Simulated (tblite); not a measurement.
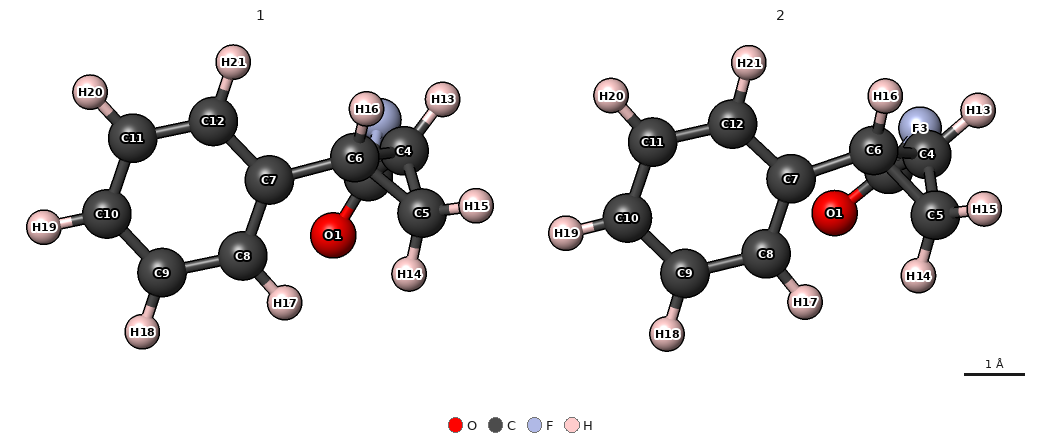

Two geometries of C10H9FO, drawn at one scale. One is the start of a relaxation, the other its converged end. A ball-and-stick model, seen at a tilt.

The calculation used GFN2-xTB geometry optimisation, gas phase in tblite. 

Q: Which geometry has the lower energy?

A: Structure 1 is the relaxed one. The O atom moves most after the best rigid fit: 0.49 Å. By element the largest moves are O 0.49 Å, F 0.40 Å, H 0.34 Å, C 0.15 Å. Among the contacts that change: C–H 1.136 → 1.082 Å, C–C 1.360 → 1.390 Å, C–H 1.107 → 1.079 Å, C–C 1.514 → 1.540 Å. Among the angles between lasting bonds that change: C–C–C 114.7° → 124.9°, C–C–H 109.9° → 119.4°, C–C–C 124.9° → 118.4°. The energy falls by 12.8 kcal/mol in 87 geometry steps. Cost: 0.63 s on 1 thread of Arm Neoverse V2, with other jobs on the host.
